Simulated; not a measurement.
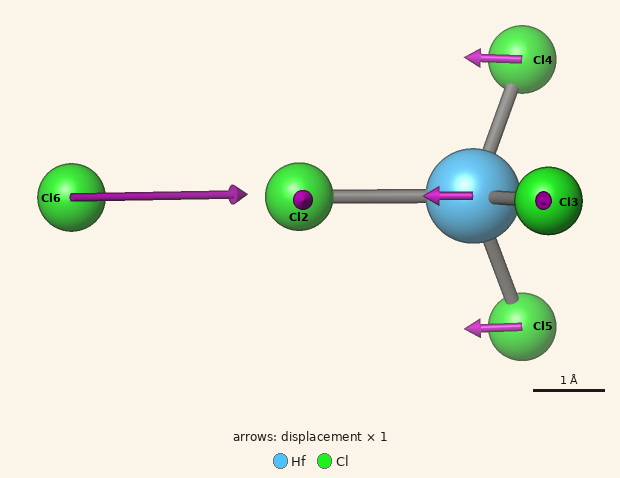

A relaxation of HfCl5 (multiplicity 2). The starting structure is drawn; purple arrows show the displacements, at their true length. The two geometries are superimposed by the best rigid fit.

A ball-and-stick model, seen face on.

The run was meant to prepare an end point of a later path (reaction) calculation, from a guessed geometry; whether the relaxed structure still is that end point isn't judged here.

Level of theory: UKS PBE/def2-SVP.

Input
```yaml
crystal:
  periodic: [false, false, false]
  atoms:
    - { symbol: Hf, position_ang: [0.000786, 0.0, -0.058362] }
    - { symbol: Cl, position_ang: [0.009699, 0.0, 2.413901] }
    - { symbol: Cl, position_ang: [2.18012, 0.0, -0.885168] }
    - { symbol: Cl, position_ang: [-1.090319, 1.889657, -0.878638] }
    - { symbol: Cl, position_ang: [-1.090319, -1.889657, -0.878638] }
    - { symbol: Cl, position_ang: [-0.007368, 0.0, 5.649304] }
magnetization:
  spin_polarized: true
  initial_magnetization: 1
basis:
  gaussian: { orbitals: def2-SVP }
hamiltonian:
  xc: pbe
relax:
  f_tol: 0.03
  max_steps: 50
```

Run as
```bash
dft run input.yaml --threads 4 --pin off --max-ram 5120MiB --backend cpu --events-out ev --progress --plain --runs-dir out
```

**Atoms of which element are displaced furthest, and by how much?**

Chlorine: up to 2.82 Å, against 0.72 Å for hafnium.

**What happened in the run?**

Over 25 accepted moves (27 points after the start) the energy falls by 25.1 kcal/mol. Largest force component: 1.4 eV/Å at the start, 0.0084 eV/Å at the end. The line search rejected the trial steps at points 5, 24 of the run, counted from 0. The forces were under the threshold at step 6 (counted from 0), but the run went on from there. The atom that moves furthest after the best rigid fit is Cl6 (2.82 Å). Largest moves by element: Cl 2.82 Å, Hf 0.72 Å. Some distances before and after: Hf1–Cl6 5.708 → 2.558 Å, Cl2–Cl6 3.235 → 2.705 Å, Hf1–Cl2 2.472 → 2.513 Å, Hf1–Cl3 2.331 → 2.366 Å. New bonds form, among them: Hf1–Cl6 (5.71 → 2.56 Å). Bond angles that change, for instance: Cl2–Hf1–Cl3 110.6° → 84.6°, Cl2–Hf1–Cl4 110.7° → 123.4°, Cl3–Hf1–Cl4 108.2° → 101.9°.

Limits of the set-up: the start holds two separate molecules, 3.2 Å apart at their closest, whose relative position is a soft coordinate and is computed without a dispersion correction.

Time and hardware: the PBE/def2-SVP relaxation behind this (6 atoms in its input) needed 2.6 min of wall time on 4 threads of Arm Neoverse V1, with a peak memory of 0.37 GiB. The host was shared, and the program was a development build.
